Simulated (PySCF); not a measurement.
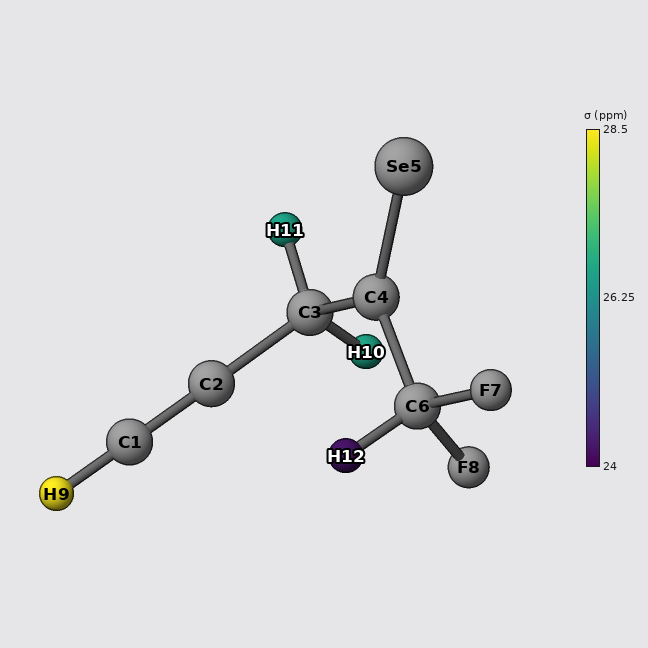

Atoms are coloured by their isotropic NMR shieldings (H only, the others grey). The computed structure is the end point of a PBE0-D3(BJ)/def2-SVP optimisation. No frequency run is at hand to confirm it as a minimum. Properties computed with GIAO PBE0/pcSseg-1 NMR shielding, non-relativistic, IEF-PCM dimethylsulfoxide (PySCF 2.14.0).

List the isotropic NMR shieldings of the H atoms.

```
atom  σ (ppm)
  H9    28.46
 H10    26.60
 H11    26.58
 H12    24.26
```

Time and hardware: the PBE0/pcSseg-1 NMR shielding run behind this (12 atoms in its input) needed 39 s (wall time) on one thread of Arm Neoverse N1, with a peak memory of 0.92 GiB. The host was shared with other jobs.
